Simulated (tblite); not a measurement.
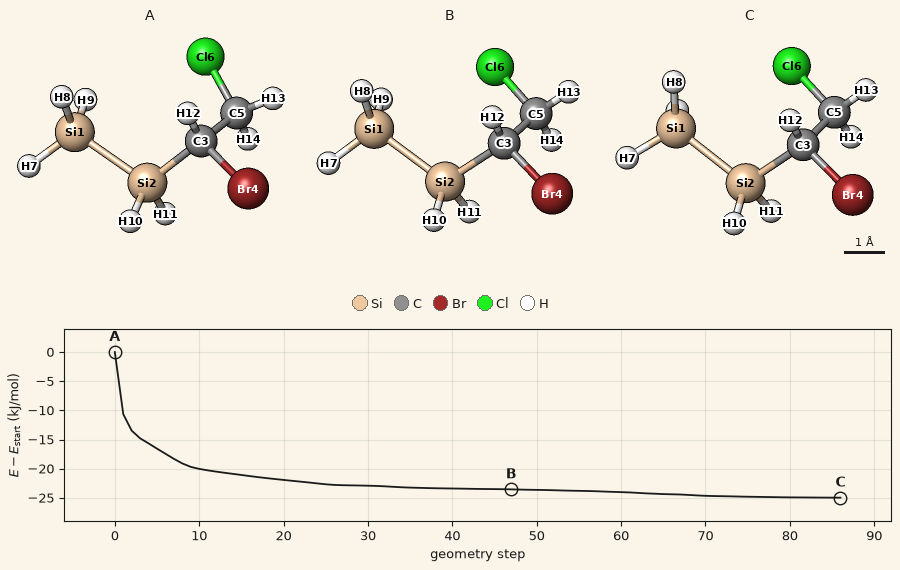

Frames of a relaxation of C2H8BrClSi2, marked on the history of the run. The picture is a ball-and-stick view, seen at a tilt.

The calculation used GFN2-xTB geometry optimisation, gas phase in tblite. 

What happens along the run?

The largest move after the best rigid fit is that of H8, 0.59 Å. Largest moves by element: H 0.59 Å, Cl 0.42 Å, Br 0.26 Å, C 0.13 Å, Si 0.12 Å. Near-neighbour distances that change, for instance: Si2–C3 1.840 → 1.931 Å, C3–Br4 2.001 → 1.967 Å, C3–C5 1.537 → 1.507 Å, Si2–H11 1.499 → 1.470 Å. Among the angles between lasting bonds that change: C3–Si2–H10 111.4° → 103.0°, Si1–Si2–H10 107.3° → 114.9°, C3–Si2–H11 110.2° → 102.8°. Among other motions, groups turn about Si1–Si2 by about 25°. Over 86 geometry steps the energy falls by 25.0 kJ/mol. From step 0 to 47: Cl6 moves most (0.38 Å), energy −23.5 kJ/mol. From step 47 to 86: H8 moves most (0.43 Å), energy −1.42 kJ/mol.

```json
{"step": "0", "E − E(0), kJ/mol": "0.00"}
{"step": "1", "E − E(0), kJ/mol": "-10.65"}
{"step": "2", "E − E(0), kJ/mol": "-13.48"}
{"step": "3", "E − E(0), kJ/mol": "-14.80"}
{"step": "4", "E − E(0), kJ/mol": "-15.67"}
{"step": "5", "E − E(0), kJ/mol": "-16.57"}
{"step": "6", "E − E(0), kJ/mol": "-17.44"}
{"step": "7", "E − E(0), kJ/mol": "-18.32"}
{"step": "8", "E − E(0), kJ/mol": "-19.10"}
{"step": "9", "E − E(0), kJ/mol": "-19.69"}
{"step": "10", "E − E(0), kJ/mol": "-20.04"}
{"step": "14", "E − E(0), kJ/mol": "-20.89"}
{"step": "18", "E − E(0), kJ/mol": "-21.62"}
{"step": "22", "E − E(0), kJ/mol": "-22.22"}
{"step": "26", "E − E(0), kJ/mol": "-22.78"}
{"step": "30", "E − E(0), kJ/mol": "-22.92"}
{"step": "34", "E − E(0), kJ/mol": "-23.19"}
{"step": "38", "E − E(0), kJ/mol": "-23.36"}
{"step": "42", "E − E(0), kJ/mol": "-23.45"}
{"step": "46", "E − E(0), kJ/mol": "-23.52"}
{"step": "50", "E − E(0), kJ/mol": "-23.64"}
{"step": "54", "E − E(0), kJ/mol": "-23.77"}
{"step": "58", "E − E(0), kJ/mol": "-23.92"}
{"step": "62", "E − E(0), kJ/mol": "-24.15"}
{"step": "66", "E − E(0), kJ/mol": "-24.39"}
{"step": "70", "E − E(0), kJ/mol": "-24.65"}
{"step": "74", "E − E(0), kJ/mol": "-24.78"}
{"step": "78", "E − E(0), kJ/mol": "-24.88"}
{"step": "82", "E − E(0), kJ/mol": "-24.94"}
{"step": "86", "E − E(0), kJ/mol": "-24.97"}
```

Timing: the GFN2-xTB geometry optimisation behind this (14 atoms in its input) took 0.6 s (wall time) on one thread of Arm Neoverse V2, with a peak memory of 0.24 GiB. The host was shared with other jobs.
